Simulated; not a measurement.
Consider BiB2P (ordered alloy, started on the zincblende lattice) (I-42d).

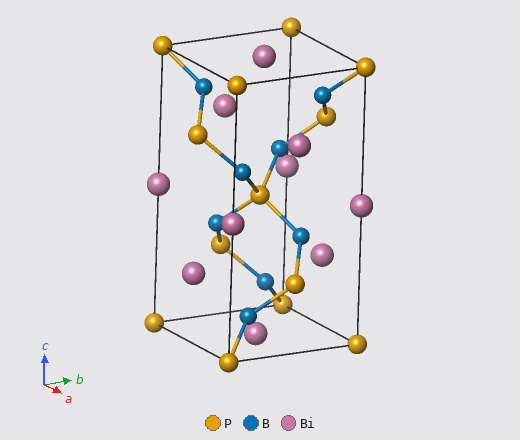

The structure (phosphorus orange, boron blue, bismuth pink). Bonds to atoms that aren't drawn are left out. Some periodic images of atoms are drawn too.

The structure is tetragonal, space group I-42d (No. 122). Conventional cell: a = 5.036 Å, b = 5.036 Å, c = 9.825 Å, α = 90.00°, β = 90.00°, γ = 90.00°. P has 4 B at 1.99 Å nearest. Nearest to B lie 2 P at 1.99 Å and 2 Bi at 2.38 Å. Nearest to Bi lie 4 B at 2.38 Å. It derives from B1Bi1. Farther neighbours are not listed.

```yaml
crystal:
  lattice:
    - [-2.51792, 2.51792, 4.91237]
    - [2.51792, -2.51792, 4.91237]
    - [2.51792, 2.51792, -4.91237]
  atoms:
    - { symbol: P, position: [0.00000, 0.00000, 0.00000] }
    - { symbol: B, position: [0.62500, 0.69217, 0.56717] }
    - { symbol: P, position: [0.25000, 0.75000, 0.50000] }
    - { symbol: B, position: [0.94217, 0.37500, 0.06717] }
    - { symbol: Bi, position: [0.50000, 0.50000, 0.00000] }
    - { symbol: B, position: [0.12500, 0.05783, 0.43283] }
    - { symbol: Bi, position: [0.75000, 0.25000, 0.50000] }
    - { symbol: B, position: [0.30783, 0.87500, 0.93283] }
```

The structure was relaxed with PBE. The runs that relaxed it are not among those shown. Spin-orbit coupling is left out unless a run names it. PAW set soft_2, made with PBE.

Gaps computed with an electronic-structure code without a self-energy: PBE 0.54 eV, r2SCAN 0.68 eV and HSE06 1.11 eV.

Question: Estimate the G0W0@PBE gap with 4×4×4 mesh, 419 empty bands, screening to 130 eV, default PAW files.

About 0.98 eV: on its mesh the run moves the gap from 0.54 eV by +0.44 eV. Among the scalar-relativistic levels given, HSE06 is nearest (+0.13 eV). Bands and cutoff are finite, so the gap is not at the basis limit. The miss can reach some tenths of an eV and take either sign; the mesh is an error of its own. The many-body steps are scalar-relativistic: spin-orbit coupling is not in them.

Wall times in the study that this comes from, which may hold more runs than are used here (BiB2P, 8 atoms), all on 4 threads of Arm Neoverse V1, shared host:

| run | level | k-mesh | cutoff | empty bands | screening cutoff | frequencies | wall time |
| --- | --- | --- | --- | --- | --- | --- | --- |
| SCF and bands | PBE | 6×6×6 | 420 eV | – | – | – | 8.2 s |
| G0W0 | PBE | 4×4×4 | 420 eV | 419 | 130 eV | contour deformation | 6.9 min |
| SCF and bands | HSE06 | 4×4×4 | 420 eV | – | – | – | 89 s |
| SCF and bands | r2SCAN | 6×6×6 | 500 eV | – | – | – | 8.4 s |

[Paths, hosts, dates, memory and timing lines, banners, echoed tables and standing remarks are left out of the program output.]

[Logs are printed without paths, hosts, clocks, repeated set-up lines and the standing remarks that a program may print on its own settings, such as how far it seeks lower states.]

[Runs of the session that timed out or met a known fault of the program may be left out.]

[Cells called generated may have been cut or substituted from an entry of the Crystallography Open Database or the Materials Project.]

[Hosts, paths, dates, database ids (printed as entryN), source tags and the programs' standing remarks are cut or masked in the printed files.]
